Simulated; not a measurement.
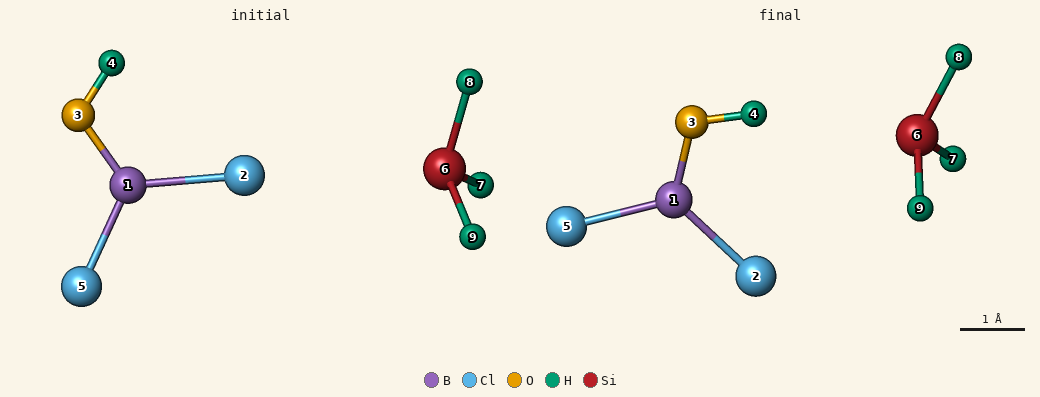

The structure of BSiH4OCl2 (multiplicity 2) before (left) and after (right) a relaxation, at one scale.

The picture is a ball-and-stick view, seen at a tilt.

The run was meant to prepare an end point of a later path (reaction) calculation, from a guessed geometry; whether the relaxed structure still is that end point isn't judged here.

The calculation used UKS PBE/def2-SVP. (collinear spin; force threshold 0.03 eV/Å; at most 50 steps)

What changed between the two?

Answer. The relaxation stopped without meeting its thresholds, so the last structure isn't shown to be converged. It used up its limit of 50 steps. After 42 accepted moves (49 points after the start) the energy has fallen by 17.1 kJ/mol. Largest force component: 0.96 eV/Å at the start, 0.15 eV/Å at the end. The line search rejected the trial steps at points 2, 4, 9, 18, 20, 27, 35 of the run, counted from 0. The forces were under the threshold at step 5 (counted from 0), but the run went on from there. The atom that moves furthest after the best rigid fit is H4 (2.16 Å). By element the largest moves are H 2.16 Å, Cl 1.62 Å, O 1.55 Å, Si 0.92 Å, B 0.47 Å. Among the contacts that change: B1–Cl2 1.835 → 1.790 Å, O3–H4 0.974 → 0.992 Å, B1–Cl5 1.751 → 1.767 Å.

Limits of the set-up: the start holds two separate molecules, 3.3 Å apart at their closest, whose relative position is a soft coordinate and is computed without a dispersion correction.

Run time: the PBE/def2-SVP relaxation behind this (9 atoms in its input) lasted 67 s of wall time on 4 threads of Arm Neoverse V2, with a peak memory of 0.18 GiB. The command was `dft run input.yaml --threads 4 --pin off --max-ram 5120MiB --backend cpu --events-out ev --progress --plain --runs-dir out`. The host was shared with other jobs. The program was a development build.
